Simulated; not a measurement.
# States layer by layer in O/Os(0001)

The density of states of O/Os(0001), projected onto the atoms of each layer (PBE-D3(BJ), 7 × 7 k-points in the plane). Symbols along the top name the layers, the dashed line is the Fermi level. The brightest or darkest 1 % of values share one colour.

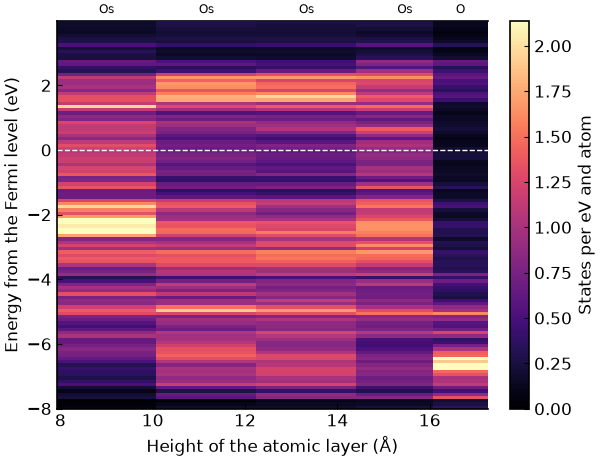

The filled O states in this window gather around −6.6 eV: 42 % of them lie within 0.75 eV of it. Within 1 eV of the Fermi level the Os layer at 9.0 Å has the most states, 1.10 per eV and atom, and the O layer at 16.7 Å (one atom a cell, where full layers have four) the fewest, 0.16. There is one O atom to 26.0 Å² of surface. O sits on the upper face alone, in hcp hollows; whether it would rather sit elsewhere isn't told here. The lower face is bare. Spin–orbit coupling is left out.

Values given without a source come from calculations.

Measured cost: 3.3 min on 4 threads of Arm Neoverse V2, shared host (relaxation of atoms and DOS, PBE-D3(BJ), Os16O, 17 atoms, k-mesh 7×7×1, cutoff 420 eV).
